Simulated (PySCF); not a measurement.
SnH4: geometry relaxation

SnH4 (stannane), SMILES [SnH4], computed with PBE0-D3(BJ)/def2-SVP geometry optimisation, gas phase (PySCF 2.14.0).

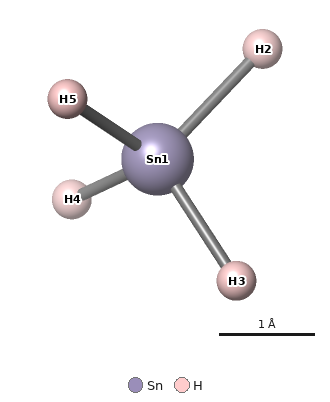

The input geometry (ball-and-stick view, seen on its broad side; atoms are numbered from 1 in the order of the input). Sticks mark near contacts.

Input
```
{"job": {"xc": "PBE0", "basis": "def2-SVP", "d3": "d3bj", "grid": 1, "maxiter": 30, "shake": 0.01, "kind": "geom"}, "charge": 0, "multiplicity": 1}
Sn     0.022320    -0.025110     0.000850
H     -1.078880     1.123380    -0.514400
H      0.232170    -1.095340    -1.206130
H     -0.558580    -0.759260     1.316370
H      1.416540     0.722350     0.365420
```

The first line tells a small driver script what to run in PySCF; the rest is the geometry in Å.

Hardware: 1 CPU thread, shared host.

Command:
```bash
OMP_NUM_THREADS=1 python <driver script> task.json out
```

What the program printed
```
step   0  E = -216.64811304  max force = 0.025595
step   1  E = -216.65360463  max force = 0.010324
step   2  E = -216.65552956  max force = 0.001222
step   3  E = -216.65554781  max force = 0.000390
step   4  E = -216.65554855  max force = 0.000071
optimisation converged
```

Trajectory as extended XYZ (Å, eV, eV/Å), 5 frames, from step=0 to step=4
```
5
Properties=species:S:1:pos:R:3:forces:R:3 step=0 energy=-5895.29543
Sn    0.0223   -0.0251    0.0008   -0.5011   0.6321  -0.4425
H    -1.0789    1.1234   -0.5144   -0.4109   0.4275  -0.1731
H     0.2322   -1.0953   -1.2061    0.2235  -0.9348  -1.0021
H    -0.5586   -0.7593    1.3164   -0.5853  -0.7653   1.3161
H     1.4165    0.7224    0.3654    1.2738   0.6406   0.3016
5
Properties=species:S:1:pos:R:3:forces:R:3 step=1 energy=-5895.44487
Sn    0.1248    0.0023   -0.0176    0.0281  -0.0524   0.0784
H    -1.0338    1.2003   -0.5337    0.2853  -0.2956   0.1313
H     0.3510   -1.1622   -1.3123   -0.0510   0.3679   0.4476
H    -0.4876   -0.8063    1.4229    0.2419   0.2770  -0.5309
H     1.6461    0.8008    0.3527   -0.5042  -0.2969  -0.1265
5
Properties=species:S:1:pos:R:3:forces:R:3 step=2 energy=-5895.49725
Sn    0.1219    0.0053   -0.0179    0.0082  -0.0181   0.0317
H    -1.0106    1.1757   -0.5216   -0.0607   0.0628  -0.0257
H     0.3498   -1.1327   -1.2702    0.0159  -0.0375  -0.0278
H    -0.4654   -0.7857    1.3790   -0.0032  -0.0172   0.0161
H     1.6048    0.7725    0.3426    0.0398   0.0099   0.0057
5
Properties=species:S:1:pos:R:3:forces:R:3 step=3 energy=-5895.49774
Sn    0.1213    0.0059   -0.0175   -0.0185   0.0201  -0.0064
H    -1.0164    1.1814   -0.5237    0.0130  -0.0132   0.0059
H     0.3525   -1.1363   -1.2702    0.0039  -0.0017   0.0025
H    -0.4649   -0.7878    1.3801   -0.0003  -0.0032   0.0004
H     1.6080    0.7719    0.3431    0.0019  -0.0019  -0.0024
5
Properties=species:S:1:pos:R:3:forces:R:3 step=4 energy=-5895.49777
Sn    0.1207    0.0065   -0.0175   -0.0032   0.0036  -0.0002
H    -1.0161    1.1809   -0.5236    0.0009  -0.0010   0.0004
H     0.3532   -1.1364   -1.2695    0.0022  -0.0004   0.0024
H    -0.4652   -0.7880    1.3800    0.0006  -0.0007  -0.0013
H     1.6080    0.7719    0.3426   -0.0003  -0.0016  -0.0014
```

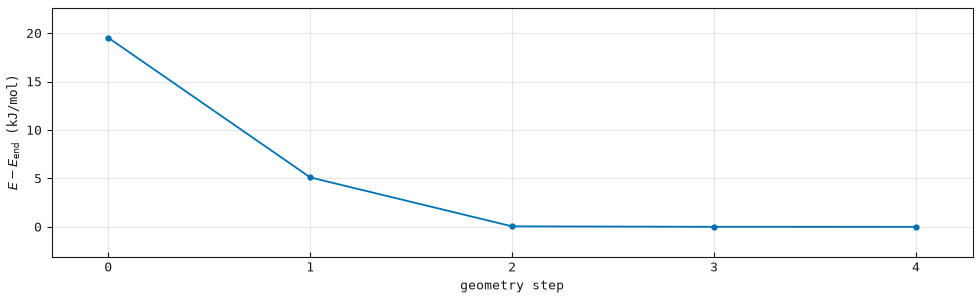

Progress of the relaxation, step by step (steps are counted from 0).

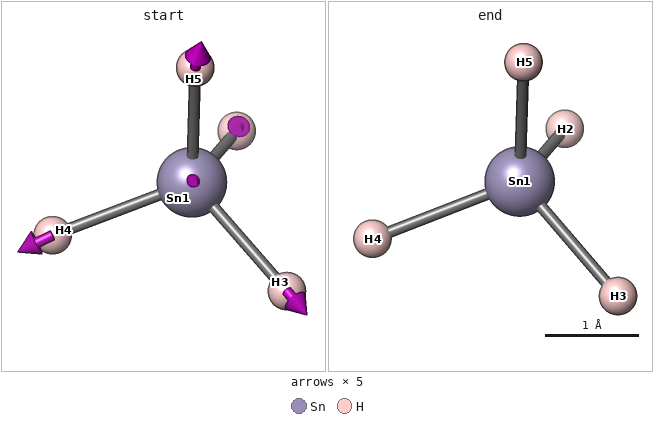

Before (left) and after (right) the relaxation, at one scale (ball-and-stick view, seen at a tilt). The pink arrows give the displacements, magnified 5 times. The atom that moves furthest after the best rigid fit is H4 (0.087 Å). Largest moves by element: H 0.087 Å, Sn 0.025 Å. Among the contacts that change: Sn1–H4 1.615 → 1.711 Å, Sn1–H5 1.623 → 1.711 Å, Sn1–H3 1.627 → 1.711 Å, Sn1–H2 1.672 → 1.711 Å. The energy falls by 19.5 kJ/mol in 4 geometry steps. Largest force component: 1.3 eV/Å at the start, 0.0036 eV/Å at the end. (Atoms are counted from 1 in the order of the input.)

Results in brief

```tsv
quantity	value
outcome	converged
total energy	−216.655549 hartree
dipole moment	0.00 D
point group	Td
wall time	3.8 s
peak memory	0.26 GiB
```

Hardware used: one thread of Arm Neoverse V2. The machine was shared with other jobs.
